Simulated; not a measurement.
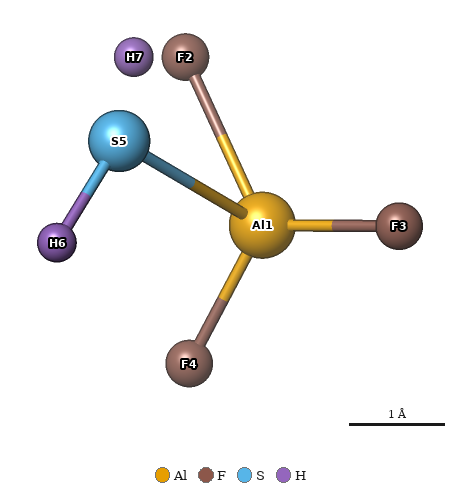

Fig. 1: The structure as given in the input (ball-and-stick view, seen at a tilt; atoms are numbered from 1 in the order of the input). Sticks mark near contacts. Bond lengths as drawn: Al–F 1.69 to 2.04 Å, Al–S 2.56 Å and H–S 1.40 Å.

AlH₂SF₃: geometry relaxation

System: AlH₂SF₃.
Method: RKS PBE/def2-SVP.

The input holds or restrains some coordinates. It belongs to a series of runs on one base structure; here: pulled along the bonds that form and break, towards end B. Figures and captions count atoms from 1; the log counts them from 0 in places.

Output
```
The last accepted step is kept in [file] (removed where the run ends without a failure and the disk answers)
Engine: dft, x86_64-unknown-linux-gnu
Functional definition: PBE
  parameter kappa = 0.804
  parameter beta = 0.06672455060314922
  exchange = pbe_x(kappa = kappa, mu = beta*pi^2/3)
  correlation = pbe_c(beta = beta)
958 factors; their error is unknown
mean field evaluation 1: about -25586.1955 eV, gradient 5.8e1 eV
mean field evaluation 2: about -25558.6075 eV, gradient 1.4e2 eV
mean field evaluation 4: about -25591.6109 eV, gradient 7.4e0 eV
mean field evaluation 8: about -25591.7009 eV, gradient 2.0e-1 eV
mean field evaluation 16: about -25591.6387 eV, gradient 2.3e-4 eV
mean field -25591.63873091 eV, -940.4753767251 hartree, gradient 2.9e-5 eV, S^2 0.000000; 0 other end points of the search recorded, 0 dependent functions left out
the calculation of the forces begins
reference -25591.63877102 eV, -940.4753781993 hartree; 29, 29 occupied and 59, 59 virtual orbitals, 958 factors
relax step   1: F+E_penalty+E_count = -25591.63873091 eV  Δ(F+E_penalty+E_count) = +0.000e0 eV  max|allowed force component| = 3.179e0 eV/Å  E_restraint = 26.47639647 eV  max|allowed force component, restraints' pulls added| = 2.968e1 eV/Å  Δτ_max = 0.0000 Å  (27 SCF iters, accepted)
  distance Al 0 - S 4 = 2.5600 Å
  distance H 6 - F 1 = 1.2055 Å
  distance Al 0 - F 1 = 2.0400 Å
  distance H 6 - S 4 = 1.6667 Å
these checks for a lower state are left out or cut short: starts, cluster_reference, orbital_swaps, neighbouring_geometries, increment
958 factors; their error is unknown
mean field -25591.86549961 eV, -940.4837103213 hartree, gradient 1.1e-5 eV, S^2 0.000000; 0 other end points of the search recorded, 0 dependent functions left out
the calculation of the forces begins
reference -25591.86553970 eV, -940.4837117945 hartree; 29, 29 occupied and 59, 59 virtual orbitals, 958 factors
relax step   2: F+E_penalty+E_count = -25591.86549961 eV  Δ(F+E_penalty+E_count) = -2.268e-1 eV  max|allowed force component| = 3.156e0 eV/Å  E_restraint = 11.51253378 eV  max|allowed force component, restraints' pulls added| = 1.805e1 eV/Å  Δτ_max = 0.1997 Å  (33 SCF iters, accepted)
  distance Al 0 - S 4 = 2.4747 Å
  distance H 6 - F 1 = 1.0600 Å
  distance Al 0 - F 1 = 2.3045 Å
  distance H 6 - S 4 = 2.0008 Å
these checks for a lower state are left out or cut short: starts, cluster_reference, orbital_swaps, neighbouring_geometries, increment
958 factors; their error is unknown
mean field evaluation 32: about -25592.0213 eV, gradient 2.4e-4 eV
mean field -25592.02125515 eV, -940.4894342316 hartree, gradient 1.1e-5 eV, S^2 0.000000; 0 other end points of the search recorded, 0 dependent functions left out
the calculation of the forces begins
reference -25592.02129503 eV, -940.4894356971 hartree; 29, 29 occupied and 59, 59 virtual orbitals, 958 factors
relax step   3: F+E_penalty+E_count = -25592.02125515 eV  Δ(F+E_penalty+E_count) = -1.558e-1 eV  max|allowed force component| = 2.914e0 eV/Å  E_restraint = 2.88619240 eV  max|allowed force component, restraints' pulls added| = 8.330e0 eV/Å  Δτ_max = 0.1947 Å  (33 SCF iters, accepted)
  distance Al 0 - S 4 = 2.3700 Å
  distance H 6 - F 1 = 0.9266 Å
  distance Al 0 - F 1 = 2.5851 Å
  distance H 6 - S 4 = 2.3045 Å
these checks for a lower state are left out or cut short: starts, cluster_reference, orbital_swaps, neighbouring_geometries, increment
958 factors; their error is unknown
mean field -25592.32218818 eV, -940.5004933167 hartree, gradient 8.8e-6 eV, S^2 0.000000; 0 other end points of the search recorded, 0 dependent functions left out
the calculation of the forces begins
reference -25592.32222745 eV, -940.5004947596 hartree; 29, 29 occupied and 59, 59 virtual orbitals, 958 factors
relax step   4: F+E_penalty+E_count = -25592.32218818 eV  Δ(F+E_penalty+E_count) = -3.009e-1 eV  max|allowed force component| = 1.969e0 eV/Å  E_restraint = 0.18569491 eV  max|allowed force component, restraints' pulls added| = 2.208e0 eV/Å  Δτ_max = 0.1944 Å  (34 SCF iters, accepted)
  distance Al 0 - S 4 = 2.2678 Å
  distance H 6 - F 1 = 0.9157 Å
  distance Al 0 - F 1 = 2.8124 Å
  distance H 6 - S 4 = 2.5207 Å
these checks for a lower state are left out or cut short: starts, cluster_reference, orbital_swaps, neighbouring_geometries, increment
958 factors; their error is unknown
mean field -25592.54570036 eV, -940.5087072379 hartree, gradient 7.5e-5 eV, S^2 0.000000; 0 other end points of the search recorded, 0 dependent functions left out
the calculation of the forces begins
reference -25592.54573927 eV, -940.5087086677 hartree; 29, 29 occupied and 59, 59 virtual orbitals, 958 factors
relax step   5: F+E_penalty+E_count = -25592.54570036 eV  Δ(F+E_penalty+E_count) = -2.235e-1 eV  max|allowed force component| = 1.278e0 eV/Å  E_restraint = 0.01628586 eV  max|allowed force component, restraints' pulls added| = 1.202e0 eV/Å  Δτ_max = 0.1944 Å  (29 SCF iters, accepted)
  distance Al 0 - S 4 = 2.2468 Å
  distance H 6 - F 1 = 0.9489 Å
  distance Al 0 - F 1 = 2.8906 Å
  distance H 6 - S 4 = 2.6087 Å
these checks for a lower state are left out or cut short: starts, cluster_reference, orbital_swaps, neighbouring_geometries, increment
958 factors; their error is unknown
mean field -25592.63338581 eV, -940.5119296185 hartree, gradient 8.2e-5 eV, S^2 0.000000; 0 other end points of the search recorded, 0 dependent functions left out
the calculation of the forces begins
reference -25592.63342468 eV, -940.5119310471 hartree; 29, 29 occupied and 59, 59 virtual orbitals, 958 factors
relax step   6: F+E_penalty+E_count = -25592.63338581 eV  Δ(F+E_penalty+E_count) = -8.769e-2 eV  max|allowed force component| = 9.134e-1 eV/Å  E_restraint = 0.01240103 eV  max|allowed force component, restraints' pulls added| = 6.213e-1 eV/Å  Δτ_max = 0.1999 Å  (29 SCF iters, accepted)
  distance Al 0 - S 4 = 2.2447 Å
  distance H 6 - F 1 = 0.9428 Å
  distance Al 0 - F 1 = 2.8827 Å
  distance H 6 - S 4 = 2.6042 Å
these checks for a lower state are left out or cut short: starts, cluster_reference, orbital_swaps, neighbouring_geometries, increment
958 factors; their error is unknown
mean field -25592.66446394 eV, -940.5130717188 hartree, gradient 1.9e-5 eV, S^2 0.000000; 0 other end points of the search recorded, 0 dependent functions left out
the calculation of the forces begins
reference -25592.66450273 eV, -940.5130731443 hartree; 29, 29 occupied and 59, 59 virtual orbitals, 958 factors
relax step   7: F+E_penalty+E_count = -25592.66446394 eV  Δ(F+E_penalty+E_count) = -3.108e-2 eV  max|allowed force component| = 6.835e-1 eV/Å  E_restraint = 0.00997870 eV  max|allowed force component, restraints' pulls added| = 2.116e-1 eV/Å  Δτ_max = 0.1803 Å  (32 SCF iters, accepted)
  distance Al 0 - S 4 = 2.2458 Å
  distance H 6 - F 1 = 0.9358 Å
  distance Al 0 - F 1 = 2.8754 Å
  distance H 6 - S 4 = 2.5989 Å
these checks for a lower state are left out or cut short: starts, cluster_reference, orbital_swaps, neighbouring_geometries, increment
958 factors; their error is unknown
mean field evaluation 64: about -25592.7288 eV, gradient 2.2e-3 eV
mean field -25592.66872666 eV, -940.5132283708 hartree, gradient 2.2e-5 eV, S^2 0.000000; 0 other end points of the search recorded, 0 dependent functions left out
the calculation of the forces begins
reference -25592.66876542 eV, -940.5132297951 hartree; 29, 29 occupied and 59, 59 virtual orbitals, 958 factors
relax step   8: F+E_penalty+E_count = -25592.66872666 eV  Δ(F+E_penalty+E_count) = -4.263e-3 eV  max|allowed force component| = 6.830e-1 eV/Å  E_restraint = 0.01031676 eV  max|allowed force component, restraints' pulls added| = 1.637e-1 eV/Å  Δτ_max = 0.0259 Å  (27 SCF iters, accepted)
  distance Al 0 - S 4 = 2.2453 Å
  distance H 6 - F 1 = 0.9358 Å
  distance Al 0 - F 1 = 2.8752 Å
  distance H 6 - S 4 = 2.5985 Å
these checks for a lower state are left out or cut short: starts, cluster_reference, orbital_swaps, neighbouring_geometries, increment
958 factors; their error is unknown
mean field -25592.67595572 eV, -940.5134940338 hartree, gradient 1.7e-5 eV, S^2 0.000000; 0 other end points of the search recorded, 0 dependent functions left out
the calculation of the forces begins
reference -25592.67599442 eV, -940.5134954562 hartree; 29, 29 occupied and 59, 59 virtual orbitals, 958 factors
relax step   9: F+E_penalty+E_count = -25592.67595572 eV  Δ(F+E_penalty+E_count) = -7.229e-3 eV  max|allowed force component| = 6.716e-1 eV/Å  E_restraint = 0.01180109 eV  max|allowed force component, restraints' pulls added| = 5.361e-2 eV/Å  Δτ_max = 0.0617 Å  (26 SCF iters, accepted)
```

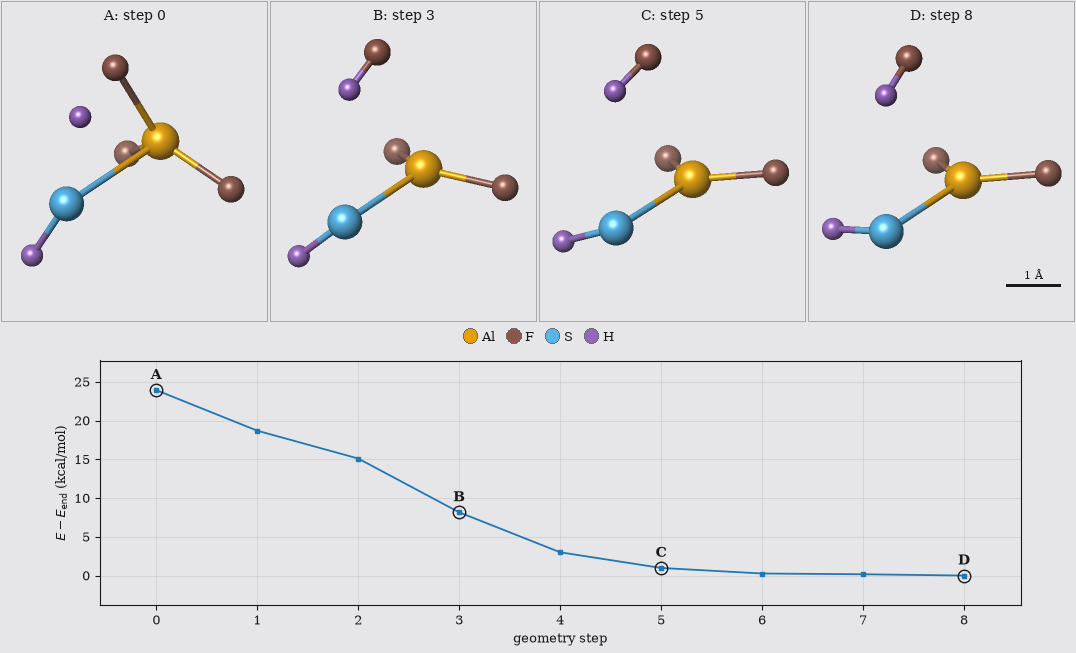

Fig. 2: Frames of the restrained relaxation (ball-and-stick view, seen at a tilt) above the curves, on which the letters mark them (the first geometry is step 0 here and step 1 in the log).

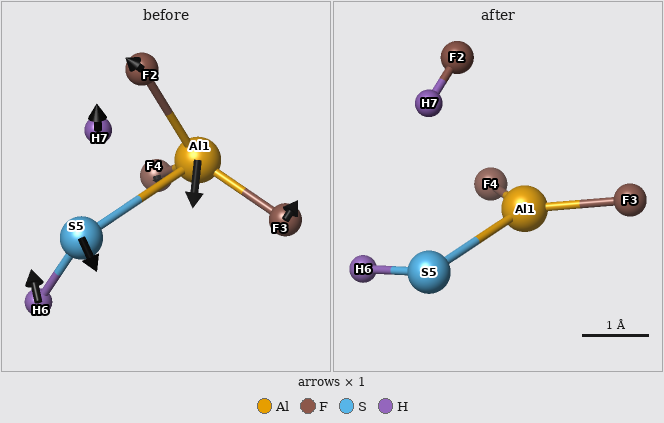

Fig. 3: Before (left) and after (right) the restrained relaxation, at one scale (ball-and-stick view, seen at a tilt). The black arrows give the displacements, at true length. The atom that moves furthest after the best rigid fit is Al1 (0.74 Å). By element the largest moves are Al 0.74 Å, S 0.57 Å, H 0.55 Å, F 0.37 Å. Among the contacts that change: Al1–F2 2.040 → 2.874 Å, Al1–S5 2.560 → 2.243 Å, F2–H7 1.205 → 0.936 Å, S5–H6 1.400 → 1.366 Å. New bonds form: F2–H7 (1.21 → 0.94 Å). Bonds break: Al1–F2 (2.04 → 2.87 Å). Among the angles that change: F3–Al1–S5 97.0° → 119.2°, Al1–S5–H6 109.5° → 91.6°, F4–Al1–S5 101.2° → 118.7°. After 8 geometry steps the energy has fallen by 23.9 kcal/mol. The largest force component goes from 3.2 to 0.67 eV/Å. (Atoms are counted from 1 in the order of the input.)

```
  distance Al 0 - S 4 = 2.2433 Å
  distance H 6 - F 1 = 0.9361 Å
  distance Al 0 - F 1 = 2.8745 Å
  distance H 6 - S 4 = 2.5970 Å
958 factors; their error is unknown
mean field -25592.67595572 eV, -940.5134940338 hartree, gradient 1.7e-5 eV, S^2 0.000000; 1 other end points of the search recorded, 0 dependent functions left out
the calculation of the forces begins
reference -25592.67599442 eV, -940.5134954562 hartree; 29, 29 occupied and 59, 59 virtual orbitals, 958 factors
Total energy: -25592.67599442 eV, -940.5134954562 hartree
Atom 0 at     0.104787    -0.562060    -0.476911 Å, force    -0.030357    -0.436634     0.671615 eV/Å
Atom 1 at    -0.108778    -0.076511     2.348182 Å, force    -0.060241     0.410342    -0.461549 eV/Å
Atom 2 at     1.452179     0.362665    -0.787485 Å, force     0.025530     0.009334    -0.002576 eV/Å
Atom 3 at    -1.416566    -0.073456    -0.949879 Å, force     0.003997     0.003400    -0.012540 eV/Å
Atom 4 at     0.364398    -2.633434     0.344383 Å, force    -0.053826     0.553221    -0.112910 eV/Å
Atom 5 at    -0.971985    -2.889045     0.227862 Å, force     0.009488     0.031669     0.006916 eV/Å
Atom 6 at     0.085364    -0.992160     2.337548 Å, force     0.105410    -0.571332    -0.088955 eV/Å
Dipole moment:    -0.112767    -0.447252     0.106316 e Å
```

Trajectory as extended XYZ (Å, eV, eV/Å), 9 frames, from step=1 to step=9
```
7
Properties=species:S:1:pos:R:3:forces:R:3 step=1 energy=-25591.63873
Al    0.0000    0.0000    0.0000    0.0919  -3.1791   0.6005
F     0.0000    0.0000    2.0400    0.3153  -0.2757  -1.6296
F     1.4635    0.0000   -0.8450   -0.4673   0.9747   0.5199
F    -1.4635    0.0000   -0.8450    0.4374   0.8038   0.5324
S     0.1070   -2.4270    0.8072    1.1461   0.2039  -0.7992
H    -0.6505   -3.2374   -0.0469   -0.3157   0.9394   0.9436
H     0.0529   -1.1996    1.9334   -1.2077   0.5330  -0.1677
7
Properties=species:S:1:pos:R:3:forces:R:3 step=2 energy=-25591.86550
Al    0.0028   -0.1206   -0.1040   -0.0779  -3.1562   0.7307
F     0.0039   -0.0003    2.1973    0.2204  -1.3587  -1.5491
F     1.4788    0.0133   -0.8599    0.0922   0.9590   0.1892
F    -1.4772    0.0109   -0.8584   -0.0470   0.7855   0.1862
S     0.1419   -2.4704    0.6594    1.3512   1.5776   0.5768
H    -0.6724   -3.2452   -0.0566   -0.9907   0.0591  -0.2691
H     0.0317   -1.0517    2.0660   -0.5482   1.1336   0.1352
7
Properties=species:S:1:pos:R:3:forces:R:3 step=3 energy=-25592.02125
Al    0.0043   -0.2560   -0.2329   -0.1639  -2.9140   0.7714
F     0.0051   -0.0030    2.3398    0.0720   1.7152  -0.7452
F     1.4928    0.0313   -0.8668    0.5654   0.9647  -0.0693
F    -1.4901    0.0267   -0.8649   -0.4844   0.7655  -0.0975
S     0.1762   -2.4927    0.5316    1.7334   1.8749   1.0307
H    -0.6946   -3.2501   -0.0719   -1.5471  -0.4606  -0.8052
H     0.0157   -0.9203    2.2087   -0.1755  -1.9456  -0.0849
7
Properties=species:S:1:pos:R:3:forces:R:3 step=4 energy=-25592.32219
Al    0.0023   -0.4143   -0.3455    0.1128  -1.2886   0.0328
F     0.0054    0.0439    2.4293    0.0371   1.7011  -0.5495
F     1.5202    0.0786   -0.8656   -0.5079   0.4418   0.2398
F    -1.5170    0.0620   -0.8672    0.3815   0.2579   0.1579
S     0.2355   -2.5256    0.4488    1.1634   1.0250   0.6326
H    -0.7372   -3.2420   -0.0882   -1.1043  -0.1684  -0.4282
H     0.0001   -0.8666    2.3320   -0.0827  -1.9688  -0.0853
7
Properties=species:S:1:pos:R:3:forces:R:3 step=5 energy=-25592.54570
Al    0.0252   -0.5588   -0.4735   -0.0995  -1.2007   1.2776
F     0.0118    0.0631    2.3493   -0.0322  -0.3339  -0.4447
F     1.4456    0.1735   -0.7986    0.8775   0.6855  -0.3481
F    -1.4529    0.0805   -0.8082   -0.5631   0.1957  -0.2588
S     0.3248   -2.5871    0.4454   -0.1510   0.3909  -0.2848
H    -0.8128   -3.1512   -0.0596   -0.0478   0.1325   0.1350
H    -0.0323   -0.8840    2.3889    0.0162   0.1301  -0.0762
7
Properties=species:S:1:pos:R:3:forces:R:3 step=6 energy=-25592.63339
Al    0.0537   -0.5542   -0.4743   -0.1359  -0.7875   0.9134
F     0.0530    0.0025    2.3541   -0.0760   0.0194  -0.4505
F     1.4279    0.3145   -0.7349    0.4397   0.3356  -0.1555
F    -1.4400   -0.0194   -0.9590   -0.1948   0.0421  -0.0875
S     0.3321   -2.6035    0.3982   -0.1651   0.4137  -0.1868
H    -0.9192   -3.0652    0.0861    0.0776   0.1700   0.0518
H     0.0018   -0.9387    2.3734    0.0545  -0.1933  -0.0848
7
Properties=species:S:1:pos:R:3:forces:R:3 step=7 energy=-25592.66446
Al    0.1077   -0.5612   -0.4707   -0.1996  -0.4558   0.6835
F    -0.1187   -0.0527    2.3502   -0.0362   0.4120  -0.4705
F     1.4547    0.3518   -0.8056    0.0944   0.0213   0.0036
F    -1.4136   -0.0435   -0.9161    0.0300  -0.0248  -0.0270
S     0.3531   -2.6317    0.3639   -0.0743   0.4923  -0.1504
H    -0.9639   -2.9620    0.1817    0.1068   0.1450   0.0321
H     0.0901   -0.9648    2.3404    0.0789  -0.5900  -0.0713
7
Properties=species:S:1:pos:R:3:forces:R:3 step=8 energy=-25592.66873
Al    0.1081   -0.5627   -0.4715   -0.1499  -0.4529   0.6830
F    -0.1179   -0.0586    2.3501   -0.0415   0.4130  -0.4689
F     1.4542    0.3536   -0.8034    0.0776   0.0204   0.0020
F    -1.4146   -0.0537   -0.9206    0.0213  -0.0169  -0.0255
S     0.3575   -2.6335    0.3598   -0.0666   0.5215  -0.1439
H    -0.9659   -2.9378    0.1905    0.0729   0.1033   0.0282
H     0.0879   -0.9714    2.3388    0.0863  -0.5885  -0.0749
7
Properties=species:S:1:pos:R:3:forces:R:3 step=9 energy=-25592.67596
Al    0.1048   -0.5621   -0.4769   -0.0304  -0.4366   0.6716
F    -0.1088   -0.0765    2.3482   -0.0602   0.4103  -0.4615
F     1.4522    0.3627   -0.7875    0.0255   0.0093  -0.0026
F    -1.4166   -0.0735   -0.9499    0.0040   0.0034  -0.0125
S     0.3644   -2.6334    0.3444   -0.0538   0.5532  -0.1129
H    -0.9720   -2.8890    0.2279    0.0095   0.0317   0.0069
H     0.0854   -0.9922    2.3375    0.1054  -0.5713  -0.0890
```

This output came from the following input.

Input file
```yaml
crystal:
  periodic: [false, false, false]
  atoms:
    - { symbol: Al, position_ang: [0.0, 0.0, 0.0] }
    - { symbol: F, position_ang: [0.0, 0.0, 2.04] }
    - { symbol: F, position_ang: [1.4635, 0.0, -0.845] }
    - { symbol: F, position_ang: [-1.4635, 0.0, -0.845] }
    - { symbol: S, position_ang: [0.107, -2.427, 0.8072] }
    - { symbol: H, position_ang: [-0.6505, -3.2374, -0.0469] }
    - { symbol: H, position_ang: [0.0529, -1.1996, 1.9334] }
basis:
  gaussian: { orbitals: def2-SVP }
hamiltonian:
  xc: pbe
relax:
  f_tol: 0.15
  max_steps: 25
  restrain:
    - { distance: [0, 4], at: 2.26, k: 30.0 }
    - { distance: [6, 1], at: 0.92, k: 30.0 }
    - { distance: [0, 1], at: 2.89, k: 30.0 }
    - { distance: [6, 4], at: 2.6, k: 30.0 }
```

Run as:
```bash
dft run input.yaml --threads 2 --pin off --max-ram 3072MiB --backend cpu --events-out ev --progress --plain --runs-dir out
```

Summary

```csv
quantity,value
outcome,converged under the restraints of the input
total energy,−25592.6760 eV
mean-field energy,−25592.6760 eV
"largest force (length of the vector) at the end, held atoms and coordinates included",0.802 eV/Å
hardware,"2 threads of Intel Xeon (Granite Rapids), 32 GiB of memory available, shared host"
wall time,7.8 s (CPU time 14 s)
peak memory,0.14 GiB
```
